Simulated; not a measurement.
# ZrCuGe2: a trial structure relaxed, part 2 of 4

Where does ZrCuGe2 go from the start given, MAX phase (211) type (P6_3/mmc, No. 194)?

DFT PBE, scalar-relativistic, plane waves, PAW. The steps go on from the part before.

### Step 4. Full relaxation

input.yaml reads:

```yaml
crystal:
  lattice:
    - [3.0330283539, 0.0, 0.0]
    - [-1.516514177, 2.6266796049, 0.0]
    - [0.0, 0.0, 17.5999840347]
  atoms:
    - { symbol: Zr, position: [0.3333333333, 0.6666666667, 0.75] }
    - { symbol: Zr, position: [0.6666666667, 0.3333333333, 0.25] }
    - { symbol: Cu, position: [0.0, 0.0, 0.5] }
    - { symbol: Cu, position: [0.0, 0.0, 0.0] }
    - { symbol: Ge, position: [0.3333333333, 0.6666666667, 0.3876689904] }
    - { symbol: Ge, position: [0.6666666667, 0.3333333333, 0.8876689904] }
    - { symbol: Ge, position: [0.6666666667, 0.3333333333, 0.6123310096] }
    - { symbol: Ge, position: [0.3333333333, 0.6666666667, 0.1123310096] }
basis:
  ecutwfc: 420
kpoints:
  mp_grid: { grid: [12, 12, 2] }
hamiltonian:
  xc: pbe
scf:
  occupations: { method: gaussian, width: 0.1 }
output:
  forces: true
  stress: true
  eigenvalues: true
relax:
  adjacent_minimum: "off"
  f_tol: 0.01
  max_steps: 80
  cell: { stress_tol: 0.05 }
```

Run with:

```
dft run input.yaml --threads 1 --pin off --max-ram 2560MiB --backend cpu --events-out ev --progress --plain --runs-dir out
```

What it wrote:

```text
Warning: RAYON_NUM_THREADS=1 ignored (pool sized by the plan → 1); use --threads N
Engine: dft, aarch64-unknown-linux-gnu
Pseudopotentials: kind: paw
Pseudopotential: Zr, paw, valence charge 12, recommended cutoff 420 eV (normal), Zr.paw
Pseudopotential: Cu, paw, valence charge 19, recommended cutoff 420 eV (normal), Cu.paw
Pseudopotential: Ge, paw, valence charge 14, recommended cutoff 420 eV (normal), Ge.paw
Functional definition: PBE
  parameter kappa = 0.804
  parameter beta = 0.06672455060314922
  exchange = pbe_x(kappa = kappa, mu = beta*pi^2/3)
  correlation = pbe_c(beta = beta)
Crystal: 8 atoms, lattice volume = 140.215 Å³
Basis set: ecut = 420 eV, 2723 PW (Γ), exchange–correlation on 48×48×240 points (8 copies of the dense FFT grid, shifted against one another)
Bands: 71, of which v1, the nominal top of the filled ones, is band 59 counted from 1 (58 counted from 0)
Symmetry: 24 space group operations
Space group: P63/mmc (ITA 194), of the structure as read, at distance tolerance 5.2e-5 Å
k-points: 38 of 288
Non-local potential: Zr, projectors of the file, l = 0: 3, l = 1: 2, l = 2: 2, l = 3: 2
Non-local potential: Cu, projectors of the file, l = 0: 3, l = 1: 2, l = 2: 3, l = 3: 1
Non-local potential: Ge, projectors of the file, l = 0: 2, l = 1: 2, l = 2: 3, l = 3: 1
PAW form: soft (Blöchl's): semilocal exchange-correlation on the pseudo side does not see the compensation charge
PAW one-centre angular grid: Zr, 590 points (default); XC on 64 Gauss nodes
PAW one-centre angular grid: Cu, 590 points (default); XC on 64 Gauss nodes
PAW one-centre angular grid: Ge, 590 points (default); XC on 64 Gauss nodes
Initial density: superposition of atomic densities (neutral atoms: chi_scale 0, normalization atom), corrected by the library's trained network
Initial wavefunctions: pseudopotential atomic-orbital guess
Functional: x = pbe(κ = 0.804, μ = 0.2195149727645171), c = pbe(β = 0.06672455060314922)
SCF iter   1: F=—  HF=-38798.326470 eV  |F-HF|=—  |Δ(HF+E_count)|=         —  Δρ=3.56e-3  dr2=4.20e-2  ethr=1.77e-3  ⟨swp⟩=5.8  Hψ=8555  notcnv=0  defer=5
preconditioner: auto → Kerker (q_TF=auto, 2.651 Å⁻¹)  [metal: Δε(μ)=0.003 eV  Ē_g=17.710 eV  σ=0.100 eV  W_gap=0.02  n_scr=56 (ndim 8)  ℏωp=31.0 eV  f_vac=0.000  D(μ)=6.18/eV (n_scr^D=68)]
SCF iter   2: F=—  HF=-38798.324422 eV  |F-HF|=—  |Δ(HF+E_count)|=   2.05e-3  Δρ=2.19e-3  dr2=1.46e-2  ethr=3.56e-5  ⟨swp⟩=1.6  Hψ=3193  notcnv=0  defer=6
SCF iter   3: F=—  HF=-38798.322298 eV  |F-HF|=—  |Δ(HF+E_count)|=   2.12e-3  Δρ=8.05e-4  dr2=7.22e-4  ethr=1.24e-5  ⟨swp⟩=2.0  Hψ=3358  notcnv=0  defer=6
SCF iter   4: F=—  HF=-38798.322080 eV  |F-HF|=—  |Δ(HF+E_count)|=   2.18e-4  Δρ=4.15e-4  dr2=4.66e-4  ethr=6.11e-7  ⟨swp⟩=2.0  Hψ=4705  notcnv=0  defer=6
SCF iter   5: F=—  HF=-38798.322043 eV  |F-HF|=—  |Δ(HF+E_count)|=   3.75e-5  Δρ=1.47e-4  dr2=8.96e-5  ethr=3.95e-7  ⟨swp⟩=1.1  Hψ=2504  notcnv=0  defer=6
SCF iter   6: F=—  HF=-38798.322021 eV  |F-HF|=—  |Δ(HF+E_count)|=   2.17e-5  Δρ=3.57e-5  dr2=7.17e-6  ethr=7.59e-8  ⟨swp⟩=1.7  Hψ=2585  notcnv=0  defer=6
SCF iter   7: F=—  HF=-38798.322020 eV  |F-HF|=—  |Δ(HF+E_count)|=   5.53e-7  Δρ=2.08e-5  dr2=6.35e-7  ethr=6.08e-9  ⟨swp⟩=2.0  Hψ=4109  notcnv=0  defer=6
SCF iter   8: F=-38798.322020 eV  HF=-38798.322020 eV  |F-HF|=8.47e-9  |Δ(HF+E_count)|=   4.04e-7  Δρ=4.52e-6  dr2=4.34e-8  ethr=8.47e-11  ⟨swp⟩=8.0  Hψ=10724  notcnv=0
SCF 1 converged in 8 iterations: F = -38798.322020 eV  dr2 = 4.34e-8
relax step   1: F+E_penalty+E_count = -38798.32201987 eV  Δ(F+E_penalty+E_count) = +0.000e0 eV  max|allowed force component| = 8.138e-2 eV/Å  Δτ_max = 0.0000 Å  P = -0.143 GPa  Ω = 140.215 Å³  (8 SCF iters, dr2 threshold 1.00e-7 eV, accepted)
Crystal: 8 atoms, lattice volume = 140.203 Å³
Basis set: ecut = 420 eV, 2733 PW (Γ), exchange–correlation on 48×48×240 points (8 copies of the dense FFT grid, shifted against one another)
Initial density: handed on by an earlier stage of this run
Initial wavefunctions: those handed on with the density
iter 1 solved again at ethr=2.22e-5 eV; its pass at ethr=3.10e-3 eV (dr2=2.62e-2 eV) is discarded
SCF iter   1: F=—  HF=-38798.331018 eV  |F-HF|=—  |Δ(HF+E_count)|=         —  Δρ=3.22e-3  dr2=2.65e-2  ethr=2.22e-5  ⟨swp⟩=1.7  Hψ=12117  notcnv=0
preconditioner: auto → Kerker (q_TF=auto, 2.651 Å⁻¹)  [metal: Δε(μ)=0.009 eV  Ē_g=17.698 eV  σ=0.100 eV  W_gap=0.05  n_scr=56 (ndim 8)  ℏωp=31.0 eV  f_vac=0.000  D(μ)=7.39/eV (n_scr^D=82)]
SCF iter   2: F=—  HF=-38798.328217 eV  |F-HF|=—  |Δ(HF+E_count)|=   2.80e-3  Δρ=1.85e-3  dr2=1.07e-2  ethr=2.22e-5  ⟨swp⟩=1.0  Hψ=2698  notcnv=0
SCF iter   3: F=—  HF=-38798.326413 eV  |F-HF|=—  |Δ(HF+E_count)|=   1.80e-3  Δρ=1.13e-3  dr2=2.63e-3  ethr=9.06e-6  ⟨swp⟩=2.0  Hψ=3355  notcnv=0
SCF iter   4: F=—  HF=-38798.326087 eV  |F-HF|=—  |Δ(HF+E_count)|=   3.26e-4  Δρ=2.61e-4  dr2=1.77e-4  ethr=2.23e-6  ⟨swp⟩=2.0  Hψ=3210  notcnv=0
SCF iter   5: F=—  HF=-38798.326048 eV  |F-HF|=—  |Δ(HF+E_count)|=   3.85e-5  Δρ=4.88e-5  dr2=5.18e-6  ethr=1.50e-7  ⟨swp⟩=2.0  Hψ=3474  notcnv=0
SCF iter   6: F=—  HF=-38798.326049 eV  |F-HF|=—  |Δ(HF+E_count)|=   4.83e-7  Δρ=3.01e-5  dr2=2.00e-6  ethr=6.78e-10  ⟨swp⟩=7.2  Hψ=12126  notcnv=0
SCF iter   7: F=-38798.326047 eV  HF=-38798.326048 eV  |F-HF|=1.02e-6  |Δ(HF+E_count)|=   9.79e-8  Δρ=1.59e-5  dr2=5.46e-7  ethr=6.78e-10  ⟨swp⟩=5.0  Hψ=10257  notcnv=0
SCF 2 converged in 7 iterations: F = -38798.326047 eV  dr2 = 5.46e-7
relax step   2: F+E_penalty+E_count = -38798.32604742 eV  Δ(F+E_penalty+E_count) = -4.028e-3 eV  max|allowed force component| = 1.611e-1 eV/Å  Δτ_max = 0.0263 Å  P = +0.234 GPa  Ω = 140.203 Å³  energy of the carried Pulay correction = +3.566e-6 eV  (7 SCF iters, dr2 threshold 8.00e-7 eV, accepted)
Crystal: 8 atoms, lattice volume = 140.509 Å³
iter 1 solved again at ethr=1.40e-5 eV; its pass at ethr=3.10e-3 eV (dr2=1.65e-2 eV) is discarded
SCF iter   1: F=—  HF=-38798.340174 eV  |F-HF|=—  |Δ(HF+E_count)|=         —  Δρ=1.87e-3  dr2=1.65e-2  ethr=1.40e-5  ⟨swp⟩=1.2  Hψ=11249  notcnv=0
preconditioner: auto → Kerker (q_TF=auto, 2.650 Å⁻¹)  [metal: Δε(μ)=0.007 eV  Ē_g=17.716 eV  σ=0.100 eV  W_gap=0.04  n_scr=56 (ndim 8)  ℏωp=31.0 eV  f_vac=0.000  D(μ)=7.14/eV (n_scr^D=82)]
SCF iter   2: F=—  HF=-38798.339264 eV  |F-HF|=—  |Δ(HF+E_count)|=   9.09e-4  Δρ=9.96e-4  dr2=5.98e-3  ethr=1.40e-5  ⟨swp⟩=1.0  Hψ=2698  notcnv=0
SCF iter   3: F=—  HF=-38798.338743 eV  |F-HF|=—  |Δ(HF+E_count)|=   5.21e-4  Δρ=8.58e-4  dr2=1.52e-3  ethr=5.07e-6  ⟨swp⟩=2.0  Hψ=3275  notcnv=0
SCF iter   4: F=—  HF=-38798.338549 eV  |F-HF|=—  |Δ(HF+E_count)|=   1.94e-4  Δρ=1.64e-4  dr2=4.19e-5  ethr=1.29e-6  ⟨swp⟩=2.0  Hψ=3242  notcnv=0
SCF iter   5: F=—  HF=-38798.338522 eV  |F-HF|=—  |Δ(HF+E_count)|=   2.70e-5  Δρ=2.74e-5  dr2=1.74e-6  ethr=3.55e-8  ⟨swp⟩=2.0  Hψ=4440  notcnv=0
SCF iter   6: F=-38798.338522 eV  HF=-38798.338522 eV  |F-HF|=4.86e-7  |Δ(HF+E_count)|=   7.55e-7  Δρ=1.64e-5  dr2=7.06e-7  ethr=6.78e-10  ⟨swp⟩=6.3  Hψ=11409  notcnv=0
SCF 3 converged in 6 iterations: F = -38798.338522 eV  dr2 = 7.06e-7
relax step   3: F+E_penalty+E_count = -38798.33852195 eV  Δ(F+E_penalty+E_count) = -1.247e-2 eV  max|allowed force component| = 1.231e-2 eV/Å  Δτ_max = 0.0172 Å  P = -0.166 GPa  Ω = 140.509 Å³  energy of the carried Pulay correction = -8.125e-5 eV  (6 SCF iters, dr2 threshold 8.00e-7 eV, accepted)
Crystal: 8 atoms, lattice volume = 140.247 Å³
iter 1 solved again at ethr=4.50e-6 eV; its pass at ethr=3.10e-3 eV (dr2=5.31e-3 eV) is discarded
SCF iter   1: F=—  HF=-38798.339094 eV  |F-HF|=—  |Δ(HF+E_count)|=         —  Δρ=9.84e-4  dr2=5.30e-3  ethr=4.50e-6  ⟨swp⟩=1.0  Hψ=8503  notcnv=0
preconditioner: auto → Kerker (q_TF=auto, 2.651 Å⁻¹)  [metal: Δε(μ)=0.007 eV  Ē_g=17.703 eV  σ=0.100 eV  W_gap=0.04  n_scr=56 (ndim 8)  ℏωp=31.0 eV  f_vac=0.000  D(μ)=7.08/eV (n_scr^D=82)]
SCF iter   2: F=—  HF=-38798.338872 eV  |F-HF|=—  |Δ(HF+E_count)|=   2.22e-4  Δρ=2.76e-4  dr2=1.26e-3  ethr=4.50e-6  ⟨swp⟩=1.0  Hψ=2698  notcnv=0
SCF iter   3: F=—  HF=-38798.338797 eV  |F-HF|=—  |Δ(HF+E_count)|=   7.48e-5  Δρ=2.34e-4  dr2=2.60e-4  ethr=1.07e-6  ⟨swp⟩=1.0  Hψ=2698  notcnv=0
SCF iter   4: F=—  HF=-38798.338787 eV  |F-HF|=—  |Δ(HF+E_count)|=   1.04e-5  Δρ=5.41e-5  dr2=6.94e-6  ethr=2.20e-7  ⟨swp⟩=1.4  Hψ=2727  notcnv=0
SCF iter   5: F=—  HF=-38798.338752 eV  |F-HF|=—  |Δ(HF+E_count)|=   3.48e-5  Δρ=1.37e-5  dr2=5.82e-7  ethr=5.88e-9  ⟨swp⟩=2.0  Hψ=3405  notcnv=0
SCF iter   6: F=-38798.338752 eV  HF=-38798.338752 eV  |F-HF|=6.79e-8  |Δ(HF+E_count)|=   1.34e-7  Δρ=3.99e-6  dr2=6.21e-8  ethr=8.43e-11  ⟨swp⟩=5.3  Hψ=10793  notcnv=0
SCF 4 converged in 6 iterations: F = -38798.338752 eV  dr2 = 6.21e-8
relax step   4: F+E_penalty+E_count = -38798.33875201 eV  Δ(F+E_penalty+E_count) = -2.301e-4 eV  max|allowed force component| = 6.110e-3 eV/Å  Δτ_max = 0.0009 Å  P = +0.006 GPa  Ω = 140.247 Å³  energy of the carried Pulay correction = -8.757e-6 eV  (6 SCF iters, dr2 threshold 9.95e-8 eV, accepted)
Initial wavefunctions: pseudopotential atomic-orbital guess (no wavefunctions were taken with the density)
iter 1 solved again at ethr=2.10e-8 eV; its pass at ethr=3.10e-3 eV (dr2=2.48e-5 eV) is discarded
SCF iter   1: F=—  HF=-38798.337826 eV  |F-HF|=—  |Δ(HF+E_count)|=         —  Δρ=4.32e-4  dr2=5.56e-6  ethr=2.10e-8  ⟨swp⟩=3.0  Hψ=16031  notcnv=0
preconditioner: auto → Kerker (q_TF=auto, 2.651 Å⁻¹)  [metal: Δε(μ)=0.011 eV  Ē_g=17.710 eV  σ=0.100 eV  W_gap=0.06  n_scr=56 (ndim 8)  ℏωp=31.0 eV  f_vac=0.000  D(μ)=7.16/eV (n_scr^D=82)]
SCF iter   2: F=—  HF=-38798.338509 eV  |F-HF|=—  |Δ(HF+E_count)|=   6.83e-4  Δρ=2.20e-4  dr2=1.52e-6  ethr=4.71e-9  ⟨swp⟩=1.0  Hψ=2698  notcnv=0
SCF iter   3: F=—  HF=-38798.338756 eV  |F-HF|=—  |Δ(HF+E_count)|=   2.47e-4  Δρ=9.84e-6  dr2=6.41e-8  ethr=1.29e-9  ⟨swp⟩=1.0  Hψ=2698  notcnv=0
SCF iter   4: F=—  HF=-38798.338756 eV  |F-HF|=—  |Δ(HF+E_count)|=   3.60e-8  Δρ=1.14e-6  dr2=5.99e-9  ethr=5.43e-11  ⟨swp⟩=2.0  Hψ=4857  notcnv=0
SCF iter   5: F=—  HF=-38798.338756 eV  |F-HF|=—  |Δ(HF+E_count)|=   1.08e-9  Δρ=4.86e-7  dr2=1.51e-9  ethr=5.08e-12  ⟨swp⟩=1.2  Hψ=2735  notcnv=0
SCF iter   6: F=—  HF=-38798.338756 eV  |F-HF|=—  |Δ(HF+E_count)|=  8.73e-11  Δρ=2.06e-7  dr2=1.23e-10  ethr=1.28e-12  ⟨swp⟩=2.0  Hψ=4264  notcnv=0
SCF iter   7: F=-38798.338756 eV  HF=-38798.338756 eV  |F-HF|=2.91e-11  |Δ(HF+E_count)|=  2.18e-11  Δρ=1.02e-7  dr2=1.72e-11  ethr=1.00e-12  ⟨swp⟩=4.0  Hψ=7564  notcnv=0
SCF 5 converged in 7 iterations: F = -38798.338756 eV  dr2 = 1.72e-11
relax step   5: F+E_penalty+E_count = -38798.33875567 eV  Δ(F+E_penalty+E_count) = -3.653e-6 eV  max|allowed force component| = 6.125e-3 eV/Å  Δτ_max = 0.0000 Å  P = +0.007 GPa  Ω = 140.247 Å³  stress off target by 3.46e-2 GPa  SCF on the basis re-selected at this cell (its energy is not comparable with the rows above)  (7 SCF iters)
basis re-selected at this cell: Δ(F+E_penalty+E_count) = -3.653e-6 eV, ΔP = +0.000 GPa vs the last step (what re-selecting the basis moved, of the pressure what is left beyond the Pulay correction that the steps carried, after the strain that the cell walked since its last selection, with what the two solves' SCF thresholds leave and, on support functions, any second-order correction that the steps lacked; it is no measure of the basis error at this ecutwfc). This SCF's stress stands 3.46e-2 GPa from its target on what of the cell is left free (relax.cell.stress_tol is 5.00e-2 GPa) and its largest allowed force component is 6.13e-3 eV/Å (relax.f_tol is 1.00e-2 eV/Å): within both
SCF converged after 7 iterations
Free energy (F): -38798.338756 eV
Harris-Foulkes:  -38798.338756 eV  (|F-HF|=2.91e-11)
Internal energy: -38798.302975 eV  (E = F + TS)
E sigma→0 (E₀):  -38798.320865 eV
Entropy (-TS):   -0.035781 eV (-4.473 meV/atom)
Fermi energy:    13.349327 eV
--- Per-component energies (eV) ---
  E_band       = -1365.180477
  E_kinetic    = 1712.401943
  E_local      = -21140.229715  (includes V_loc(G=0)·N_el)
  E_nonlocal   = 2617.353428
  E_hartree    = 9318.277688
  E_xc         = -804.914555
  E_vxc        = -871.665240  (∫ρ·V_xc dr)
  E_paw        = -17315.348844  (= ΣΔE_a)
  E_vpaw       = -2319.597892  (= ΣTr[D̂ρ^β])
  E_aug_tail   = 0.001936  (compensation charges beyond the density's cutoff)
  E_ewald      = -13185.844856
  E_smearing   = -0.035781  (= −TS)
  E_closure    = 0.000000  (closes the sum)
  Σ components = -38798.338756   (vs F -38798.338756, Δ=0.00e0)
--- Forces (eV/Å), atoms counted from 1 ---
  atom   1  Zr     0.00000000    -0.00000000     0.00000000
  atom   2  Zr    -0.00000000     0.00000000     0.00000000
  atom   3  Cu     0.00000000     0.00000000     0.00000000
  atom   4  Cu     0.00000000     0.00000000     0.00000000
  atom   5  Ge     0.00000000    -0.00000000     0.00612515
  atom   6  Ge    -0.00000000    -0.00000000     0.00612515
  atom   7  Ge    -0.00000000     0.00000000    -0.00612515
  atom   8  Ge     0.00000000    -0.00000000    -0.00612515
  max |Σ_I F_I| component: 2.78e-17 eV/Å
--- Stress (GPa, compression-positive) ---
        0.027186       0.000000       0.000000
        0.000000       0.027186       0.000000
        0.000000       0.000000      -0.034558
  P = ⅓ Tr σ = 0.0066 GPa (0.066 kbar)
--- Band table (eV; the first three rows and the last of 38) ---
  k-point 0: bands = ["-99.2246", "-99.2245", "-56.6960", "-56.6960", "-56.5589", "-56.5589", "-56.5589", "-56.5589", "-35.1138", "-35.1138", "-13.2892", "-13.2892", "-12.5714", "-12.5714", "-12.5714", "-12.5714", "-11.0792", "-11.0792", "-11.0790", "-11.0790", "-11.0782", "-11.0782", "-11.0780", "-11.0780", "-10.9795", "-10.9774", "-10.9760", "-10.9740", "-10.9612", "-10.9612", "-10.9603", "-10.9603", "-10.9597", "-10.9597", "-10.9588", "-10.9588", "1.6715", "1.9380", "2.2630", "2.6631", "7.0091", "8.0061", "8.8050", "9.9591", "10.4173", "10.5450", "10.5450", "10.5451", "10.5451", "10.7557", "10.7557", "10.7558", "10.7558", "11.0968", "11.2535", "12.0822", "14.6729", "14.6729", "14.6758", "14.6758", "16.7632", "17.1289", "17.1289", "17.1333", "17.1333", "17.6674", "20.4017", "20.7511", "20.7511", "20.7845", "20.7845"]
  k-point 1: bands = ["-99.2245", "-99.2245", "-56.6960", "-56.6960", "-56.5589", "-56.5589", "-56.5589", "-56.5589", "-35.1138", "-35.1138", "-13.2892", "-13.2892", "-12.5714", "-12.5714", "-12.5714", "-12.5714", "-11.0791", "-11.0791", "-11.0791", "-11.0791", "-11.0781", "-11.0781", "-11.0781", "-11.0781", "-10.9788", "-10.9788", "-10.9747", "-10.9747", "-10.9609", "-10.9609", "-10.9609", "-10.9609", "-10.9591", "-10.9591", "-10.9591", "-10.9591", "1.7691", "1.7691", "2.4963", "2.4963", "7.3761", "7.3761", "9.5556", "9.5556", "10.5313", "10.5313", "10.5451", "10.5451", "10.5451", "10.5451", "10.7558", "10.7558", "10.7558", "10.7558", "11.8540", "11.8540", "14.6743", "14.6743", "14.6743", "14.6743", "17.1311", "17.1311", "17.1311", "17.1311", "17.1533", "17.1533", "20.7674", "20.7674", "20.7674", "20.7674", "21.0103"]
  k-point 2: bands = ["-99.2245", "-99.2245", "-56.6959", "-56.6959", "-56.5595", "-56.5595", "-56.5591", "-56.5591", "-35.1028", "-35.1028", "-13.2758", "-13.2758", "-12.6538", "-12.6537", "-12.5895", "-12.5895", "-11.0799", "-11.0797", "-11.0791", "-11.0789", "-11.0744", "-11.0741", "-11.0734", "-11.0731", "-10.9761", "-10.9742", "-10.9735", "-10.9714", "-10.9629", "-10.9624", "-10.9620", "-10.9619", "-10.9617", "-10.9610", "-10.9601", "-10.9593", "1.8206", "2.0761", "2.4078", "2.7889", "7.1846", "8.1221", "8.9745", "10.0373", "10.4259", "10.4443", "10.5174", "10.5770", "10.5770", "10.6320", "10.7420", "10.7480", "10.7480", "11.3238", "11.4163", "12.2787", "14.3779", "14.3829", "14.8802", "14.8836", "16.3622", "16.7770", "16.7977", "16.9592", "16.9698", "18.2386", "19.4943", "19.7191", "19.8369", "20.0882", "20.2921"]
  k-point 37: bands = ["-99.2240", "-99.2240", "-56.6950", "-56.6950", "-56.5651", "-56.5651", "-56.5651", "-56.5651", "-34.9253", "-34.9253", "-13.3838", "-13.3838", "-13.3705", "-13.3705", "-13.0607", "-13.0607", "-11.0462", "-11.0462", "-11.0456", "-11.0456", "-11.0452", "-11.0452", "-11.0415", "-11.0415", "-10.9893", "-10.9893", "-10.9884", "-10.9884", "-10.9834", "-10.9834", "-10.9750", "-10.9750", "-10.9302", "-10.9302", "-10.9256", "-10.9256", "6.7129", "6.7129", "6.9131", "6.9131", "9.2373", "9.2373", "9.5600", "9.5600", "9.7596", "9.7596", "10.2387", "10.2387", "10.4181", "10.4181", "10.4360", "10.4360", "11.3445", "11.3445", "11.5034", "11.5034", "11.8580", "11.8580", "13.0211", "13.0211", "13.2288", "13.2288", "13.8581", "13.8581", "14.4222", "14.4222", "16.3652", "16.3652", "16.3840", "16.3840", "18.3756"]
--- Relaxed structure (4 steps of the walk, 4 accepted, 1 SCFs on fresh bases) ---
  F+E_penalty+E_count = -38798.33875567 eV   max|allowed force component| = 6.125e-3 eV/Å   (the final SCF, on the basis selected at the relaxed cell)
  cell:  # Å, volume = 140.2470 Å³
    - [3.053549521556486, 2.9062773579442593e-11, 0.0]
    - [-1.5267747608034121, 2.6444514573672033, 0.0]
    - [0.0, 0.0, 17.36813350578081]
  atoms:
    - { symbol: Zr, position: [0.3333333333333333, 0.6666666666666667, 0.7499999999999998] }
    - { symbol: Zr, position: [0.6666666666666665, 0.33333333333333337, 0.24999999999999994] }
    - { symbol: Cu, position: [3.7095892588343983e-34, -6.768904687012408e-35, 0.4999999999999999] }
    - { symbol: Cu, position: [3.708512220884833e-34, -1.4988970889787155e-35, 7.700306505590499e-22] }
    - { symbol: Ge, position: [0.3333333333333333, 0.6666666666666667, 0.3872069097874926] }
    - { symbol: Ge, position: [0.6666666666666665, 0.33333333333333337, 0.8872069097874925] }
    - { symbol: Ge, position: [0.6666666666666665, 0.33333333333333337, 0.612793090212507] }
    - { symbol: Ge, position: [0.3333333333333333, 0.6666666666666667, 0.11279309021250734] }
```

Run time: 1.7 min. Hardware: 1 thread of Arm Neoverse V2, shared host; peak memory 0.62 GiB.

Relaxation path:

```
step  E - E(step 1) (eV/cell)  largest force component (eV/Å)  pressure (GPa)  volume (Å³)
   1                   0.0000                          0.0814           -0.14       140.22
   2                  -0.0040                          0.1611            0.23       140.20
   3                  -0.0165                          0.0123           -0.17       140.51
   4                  -0.0167                          0.0061            0.01       140.25
   5                  -0.0167                          0.0061            0.01       140.25
```

Step 1 is the start. Step 5 repeats the geometry before it on a plane-wave basis chosen anew for that cell, so its energy need not be comparable with the rows above.

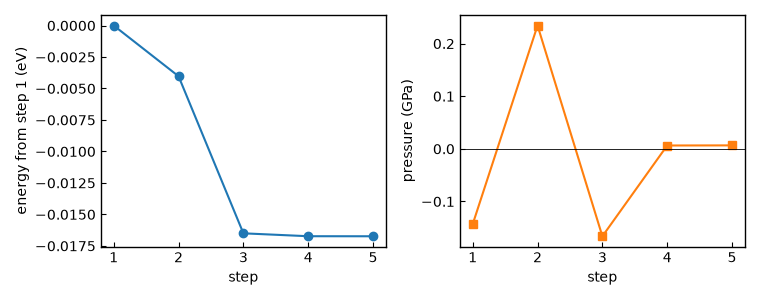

Energy and pressure along the relaxation.

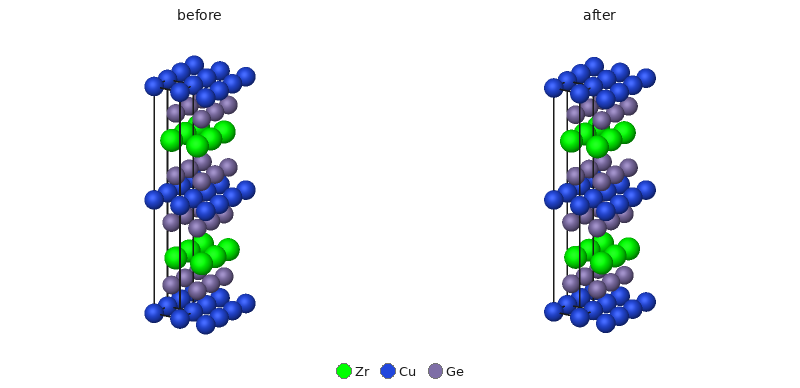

Before and after, at one scale.

|  | before | after | change |
| --- | --- | --- | --- |
| a (Å) | 3.033 | 3.054 | +0.7 % |
| b (Å) | 3.033 | 3.054 | +0.7 % |
| c (Å) | 17.600 | 17.368 | -1.3 % |
| volume (Å³/atom) | 17.53 | 17.53 | 0.0 % |
| shortest distance (Å) | 2.641 | 2.635 | -0.2 % |
| space group (0.01 Å) | P6_3/mmc | P6_3/mmc | same |

The run keeps the 24 symmetry operations of the start, so it could not have lowered the symmetry.

(Continued in part 3 of 4.)
